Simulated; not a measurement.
# Rhodium, omega (AlB2-type) under r²SCAN: structure, energy and stiffness, part 2 of 2

What does r²SCAN give for rhodium in the omega (AlB2-type) structure? We relax it, solve it on a dense k-mesh, then scale the cell to 7 volumes from 88 to 112 % of the relaxed one and try a fit of the equation of state. The start is ferromagnetic. The k-meshes are 9×9×12 for the relaxation; 11×11×16 for the dense run; 10×10×13 for the volumes.

DFT, r2SCAN, plane waves (500 eV) with PAW, scalar-relativistic. The steps go on from the part before.

## (4) The cell scaled to 88 % of its volume

Input file input.yaml:

```yaml
crystal:
  lattice:
    - [4.1465800388, 0.0, 0.0]
    - [-2.0732900194, 3.5910436524, 0.0]
    - [0.0, 0.0, 2.5472507535]
  atoms:
    - { symbol: Rh, position: [0.0, 1.0, 0.0], spin: 1.137 }
    - { symbol: Rh, position: [0.3333333333, 0.6666666667, 0.5], spin: 0.818 }
    - { symbol: Rh, position: [0.6666666667, 0.3333333333, 0.5], spin: 0.818 }
hamiltonian:
  xc: r2scan
  pseudopotentials:
    kind: paw
    paw:
      Rh: "pseudopotentials/Rh.paw"
basis:
  ecutwfc: 500
  fft_grid_basis: typed
kpoints:
  mp_grid: { grid: [10, 10, 13], shift: [0, 0, 0] }
magnetization:
  spin_polarized: true
scf:
  occupations: { method: fermi_dirac, width: 0.05 }
  lower_state_search: "off"
output:
  stress: true
```

Started as:

```console
dft run input.yaml --threads 2 --pin off --max-ram 6144MiB --backend cpu --events-out ev --progress --plain --runs-dir out
```

Log, shortened:

```text
Warning: RAYON_NUM_THREADS=2 ignored (pool sized by the plan → 2); use --threads N
[...]
Pseudopotentials: kind: paw
Pseudopotential: Rh, paw, valence charge 17, recommended cutoff 500 eV (meta_gga), <dir>
Functional definition: r2SCAN
[...]
Crystal: 3 atoms, lattice volume = 37.930 Å³
Basis set: ecut = 500 eV, 939 PW (Γ), exchange–correlation on 128×128×80 points (64 copies of the dense FFT grid, shifted against one another)
[...]
Per-site moments (μB) at R_I (Å): [(0.003539623138234832, 1.05074093581875), (0.0023066275635812996, 0.9875370044136111), (0.0023066275635812926, 0.9875370044136111)]
Free energy (F): -19244.676696 eV
[...]
E sigma→0 (E₀):  -19244.657495 eV
Entropy (-TS):   -0.038402 eV (-12.801 meV/atom)
Fermi energy:    24.769877 eV
[...]
--- Stress (GPa, compression-positive) ---
       39.392416       0.000000       0.000000
        0.000000      39.392416       0.000000
        0.000000       0.000000      34.167046
  P = ⅓ Tr σ = 37.6506 GPa (376.506 kbar)
```

Wall time 30 s (2 threads of Intel Xeon 6975P-C (Granite Rapids), shared host); peak memory 0.6 GiB.

## (5) The cell scaled to 92 % of its volume

input.yaml: that of step 4 with these lines changed.

```diff
@@ -2,5 +2,5 @@
   lattice:
-    - [4.1465800388, 0.0, 0.0]
-    - [-2.0732900194, 3.5910436524, 0.0]
-    - [0.0, 0.0, 2.5472507535]
+    - [4.2084784188, 0.0, 0.0]
+    - [-2.1042392094, 3.644649222, 0.0]
+    - [0.0, 0.0, 2.5852750274]
   atoms:
```

Started as:

```console
dft run input.yaml --threads 2 --pin off --max-ram 6144MiB --backend cpu --events-out ev --progress --plain --runs-dir out
```

Log, shortened:

```text
Warning: RAYON_NUM_THREADS=2 ignored (pool sized by the plan → 2); use --threads N
[...]
Pseudopotentials: kind: paw
Pseudopotential: Rh, paw, valence charge 17, recommended cutoff 500 eV (meta_gga), <dir>
Functional definition: r2SCAN
[...]
Crystal: 3 atoms, lattice volume = 39.654 Å³
Basis set: ecut = 500 eV, 987 PW (Γ), exchange–correlation on 128×128×80 points (64 copies of the dense FFT grid, shifted against one another)
[...]
Per-site moments (μB) at R_I (Å): [(0.3284610644924916, 1.0664259488025), (0.25123526059429735, 1.0022785360444129), (0.25123526059429757, 1.0022785360444129)]
Free energy (F): -19244.984230 eV
[...]
E sigma→0 (E₀):  -19244.965569 eV
Entropy (-TS):   -0.037322 eV (-12.441 meV/atom)
Fermi energy:    23.410806 eV
[...]
--- Stress (GPa, compression-positive) ---
       21.217625      -0.000000       0.000000
       -0.000000      21.217625       0.000000
        0.000000       0.000000      18.508987
  P = ⅓ Tr σ = 20.3147 GPa (203.147 kbar)
```

It took 19 s on 2 threads of Intel Xeon 6975P-C (Granite Rapids), shared host; peak memory 0.61 GiB.

## (6) The cell scaled to 96 % of its volume

input.yaml: that of step 5 with these lines changed.

```diff
@@ -2,5 +2,5 @@
   lattice:
-    - [4.2084784188, 0.0, 0.0]
-    - [-2.1042392094, 3.644649222, 0.0]
-    - [0.0, 0.0, 2.5852750274]
+    - [4.2686076629, 0.0, 0.0]
+    - [-2.1343038315, 3.6967226748, 0.0]
+    - [0.0, 0.0, 2.6222125182]
   atoms:
@@ -27 +27,5 @@
   stress: true
+  write_density: true
+  write_potential: true
+  elf: true
+  volumetric_format: npy
```

Started as:

```console
dft run input.yaml --threads 2 --pin off --max-ram 6144MiB --backend cpu --events-out ev --progress --plain --runs-dir out
```

Log, shortened:

```text
Warning: RAYON_NUM_THREADS=2 ignored (pool sized by the plan → 2); use --threads N
[...]
Pseudopotentials: kind: paw
Pseudopotential: Rh, paw, valence charge 17, recommended cutoff 500 eV (meta_gga), <dir>
Functional definition: r2SCAN
[...]
Crystal: 3 atoms, lattice volume = 41.378 Å³
Basis set: ecut = 500 eV, 1071 PW (Γ), exchange–correlation on 128×128×80 points (64 copies of the dense FFT grid, shifted against one another)
[...]
Free energy (F): -19245.127839 eV
[...]
E sigma→0 (E₀):  -19245.109093 eV
Entropy (-TS):   -0.037491 eV (-12.497 meV/atom)
Fermi energy:    22.177646 eV
[...]
--- Stress (GPa, compression-positive) ---
        7.342142      -0.000000       0.000000
       -0.000000       7.342142       0.000000
        0.000000       0.000000       6.201858
  P = ⅓ Tr σ = 6.9620 GPa (69.620 kbar)
--- Band table (eV; the first three rows and the last of 196) ---
[...]
```

Run time: 20 s. Hardware: 2 threads of Intel Xeon 6975P-C (Granite Rapids), shared host; peak memory 0.62 GiB.

## (7) The cell scaled to 100 % of its volume

input.yaml: that of step 6 with these lines changed.

```diff
@@ -2,5 +2,5 @@
   lattice:
-    - [4.2686076629, 0.0, 0.0]
-    - [-2.1343038315, 3.6967226748, 0.0]
-    - [0.0, 0.0, 2.6222125182]
+    - [4.3270890076, 0.0, 0.0]
+    - [-2.1635445038, 3.747369005, 0.0]
+    - [0.0, 0.0, 2.6581377019]
   atoms:
@@ -27,5 +27 @@
   stress: true
-  write_density: true
-  write_potential: true
-  elf: true
-  volumetric_format: npy
```

Started as:

```console
dft run input.yaml --threads 2 --pin off --max-ram 6144MiB --backend cpu --events-out ev --progress --plain --runs-dir out
```

Log, shortened:

```text
Warning: RAYON_NUM_THREADS=2 ignored (pool sized by the plan → 2); use --threads N
[...]
Pseudopotentials: kind: paw
Pseudopotential: Rh, paw, valence charge 17, recommended cutoff 500 eV (meta_gga), <dir>
Functional definition: r2SCAN
[...]
Crystal: 3 atoms, lattice volume = 43.102 Å³
Basis set: ecut = 500 eV, 1095 PW (Γ), exchange–correlation on 128×128×80 points (64 copies of the dense FFT grid, shifted against one another)
[...]
Per-site moments (μB) at R_I (Å): [(1.1669780272939896, 1.09648180203375), (0.8316173857431298, 1.0305264763774744), (0.8316173857431299, 1.0305264763774744)]
Free energy (F): -19245.156902 eV
[...]
E sigma→0 (E₀):  -19245.138492 eV
Entropy (-TS):   -0.036819 eV (-12.273 meV/atom)
Fermi energy:    21.030795 eV
[...]
--- Stress (GPa, compression-positive) ---
       -0.125645      -0.000000       0.000000
       -0.000000      -0.125645       0.000000
        0.000000       0.000000      -0.359608
  P = ⅓ Tr σ = -0.2036 GPa (-2.036 kbar)
```

Wall time 24 s (2 threads of Intel Xeon 6975P-C (Granite Rapids), shared host); peak memory 0.63 GiB.

## (8) The cell scaled to 104 % of its volume

input.yaml: that of step 7 with these lines changed.

```diff
@@ -2,5 +2,5 @@
   lattice:
-    - [4.3270890076, 0.0, 0.0]
-    - [-2.1635445038, 3.747369005, 0.0]
-    - [0.0, 0.0, 2.6581377019]
+    - [4.3840309192, 0.0, 0.0]
+    - [-2.1920154596, 3.796682147, 0.0]
+    - [0.0, 0.0, 2.6931172093]
   atoms:
```

Started as:

```console
dft run input.yaml --threads 2 --pin off --max-ram 6144MiB --backend cpu --events-out ev --progress --plain --runs-dir out
```

Log, shortened:

```text
Warning: RAYON_NUM_THREADS=2 ignored (pool sized by the plan → 2); use --threads N
[...]
Pseudopotentials: kind: paw
Pseudopotential: Rh, paw, valence charge 17, recommended cutoff 500 eV (meta_gga), <dir>
Functional definition: r2SCAN
[...]
Crystal: 3 atoms, lattice volume = 44.826 Å³
Basis set: ecut = 500 eV, 1131 PW (Γ), exchange–correlation on 128×128×80 points (64 copies of the dense FFT grid, shifted against one another)
[...]
Per-site moments (μB) at R_I (Å): [(1.2913021524038473, 1.11091084883625), (0.9983313687838813, 1.044087590425501), (0.9983313687838813, 1.044087590425501)]
Free energy (F): -19245.113307 eV
[...]
E sigma→0 (E₀):  -19245.098024 eV
Entropy (-TS):   -0.030566 eV (-10.189 meV/atom)
Fermi energy:    19.970005 eV
[...]
--- Stress (GPa, compression-positive) ---
       -7.500661      -0.000000       0.000000
        0.000000      -7.500661      -0.000000
        0.000000      -0.000000      -8.128443
  P = ⅓ Tr σ = -7.7099 GPa (-77.099 kbar)
```

It took 19 s on 2 threads of Intel Xeon 6975P-C (Granite Rapids), shared host; peak memory 0.63 GiB.

## (9) The cell scaled to 108 % of its volume

input.yaml: that of step 8 with these lines changed.

```diff
@@ -2,5 +2,5 @@
   lattice:
-    - [4.3840309192, 0.0, 0.0]
-    - [-2.1920154596, 3.796682147, 0.0]
-    - [0.0, 0.0, 2.6931172093]
+    - [4.4395308732, 0.0, 0.0]
+    - [-2.2197654366, 3.8447465171, 0.0]
+    - [0.0, 0.0, 2.7272109199]
   atoms:
```

Started as:

```console
dft run input.yaml --threads 2 --pin off --max-ram 6144MiB --backend cpu --events-out ev --progress --plain --runs-dir out
```

Log, shortened:

```text
Warning: RAYON_NUM_THREADS=2 ignored (pool sized by the plan → 2); use --threads N
[...]
Pseudopotentials: kind: paw
Pseudopotential: Rh, paw, valence charge 17, recommended cutoff 500 eV (meta_gga), <dir>
Functional definition: r2SCAN
[...]
Crystal: 3 atoms, lattice volume = 46.550 Å³
Basis set: ecut = 500 eV, 1179 PW (Γ), exchange–correlation on 144×144×80 points (64 copies of the dense FFT grid, shifted against one another)
[...]
Per-site moments (μB) at R_I (Å): [(1.3639060251569235, 1.12497450445875), (1.154757946116949, 1.0573052921992703), (1.154757946116949, 1.0573052921992703)]
Free energy (F): -19244.997443 eV
[...]
E sigma→0 (E₀):  -19244.982987 eV
Entropy (-TS):   -0.028911 eV (-9.637 meV/atom)
Fermi energy:    19.007409 eV
[...]
--- Stress (GPa, compression-positive) ---
      -13.322665       0.000000       0.000000
       -0.000000     -13.322665       0.000000
        0.000000       0.000000     -13.975198
  P = ⅓ Tr σ = -13.5402 GPa (-135.402 kbar)
```

It took 16 s on 2 threads of Intel Xeon 6975P-C (Granite Rapids), shared host; peak memory 0.67 GiB.

## (10) The cell scaled to 112 % of its volume

input.yaml: that of step 9 with these lines changed.

```diff
@@ -2,5 +2,5 @@
   lattice:
-    - [4.4395308732, 0.0, 0.0]
-    - [-2.2197654366, 3.8447465171, 0.0]
-    - [0.0, 0.0, 2.7272109199]
+    - [4.49367683, 0.0, 0.0]
+    - [-2.246838415, 3.8916382912, 0.0]
+    - [0.0, 0.0, 2.7604728678]
   atoms:
```

Started as:

```console
dft run input.yaml --threads 2 --pin off --max-ram 6144MiB --backend cpu --events-out ev --progress --plain --runs-dir out
```

Log, shortened:

```text
Warning: RAYON_NUM_THREADS=2 ignored (pool sized by the plan → 2); use --threads N
[...]
Pseudopotentials: kind: paw
Pseudopotential: Rh, paw, valence charge 17, recommended cutoff 500 eV (meta_gga), <dir>
Functional definition: r2SCAN
[...]
Crystal: 3 atoms, lattice volume = 48.275 Å³
Basis set: ecut = 500 eV, 1193 PW (Γ), exchange–correlation on 144×144×96 points (64 copies of the dense FFT grid, shifted against one another)
[...]
Per-site moments (μB) at R_I (Å): [(1.402770487043157, 1.1386950579675001), (1.277097235524458, 1.07020053007691), (1.2770972355244583, 1.07020053007691)]
Free energy (F): -19244.825934 eV
[...]
E sigma→0 (E₀):  -19244.813520 eV
Entropy (-TS):   -0.024829 eV (-8.276 meV/atom)
Fermi energy:    18.129239 eV
[...]
--- Stress (GPa, compression-positive) ---
      -18.290515       0.000000       0.000000
        0.000000     -18.290515       0.000000
        0.000000       0.000000     -18.182369
  P = ⅓ Tr σ = -18.2545 GPa (-182.545 kbar)
```

Run time: 16 s. Hardware: 2 threads of Intel Xeon 6975P-C (Granite Rapids), shared host; peak memory 0.7 GiB.

## (11) Fitting the volumes

All volumes keep the relaxed shape and fractional coordinates.

```
V (Å³/atom)  E − lowest (meV/atom)  P from the stress (GPa)  largest moment (μB)
     12.643                  160.3                    37.65                 0.00
     13.218                   57.6                    20.31                 0.33
     13.793                    9.8                     6.96                 0.52
     14.367                    0.0                    -0.20                 1.17
     14.942                   13.5                    -7.71                 1.29
     15.517                   51.8                   -13.54                 1.36
     16.092                  108.3                   -18.25                 1.40
```

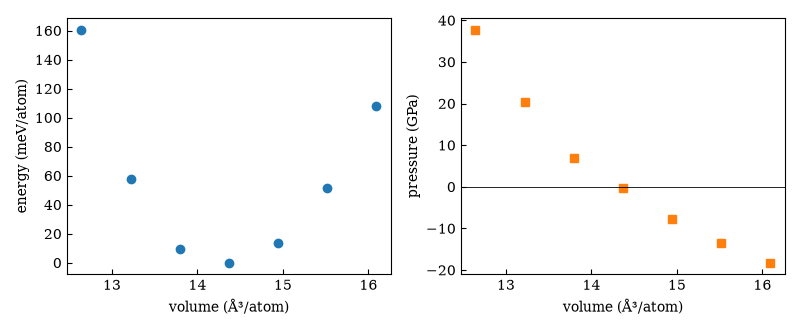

Energy and pressure against volume.

No single fit is made: the magnetic state changes along the curve.

## (12) Outcome

The summary covers parts 1 to 2.

```
                      quantity                                   value
space group (spins left aside)                        P6/mmm (No. 191)
             conventional cell  a = 4.327 Å, c = 2.658 Å (c/a = 0.614)
                        volume                          14.367 Å³/atom
             shortest distance                                 2.498 Å
               gap on the mesh            none (levels filled in part)
                magnetic state   ferromagnetic, up to 1.14 μB per atom
               relative to fcc                           +229 meV/atom
```

In words: The relaxation enlarged the cell by 4.5 % in volume. Against the reference form of rhodium (fcc, computed apart with the same settings) it stands 229 meV/atom higher, so it is far from stable. The final state is ferromagnetic (largest moment 1.14 μB). No gap shows: it is a metal or semimetal at this level. Relaxation kept the symmetry; phonons were not checked.
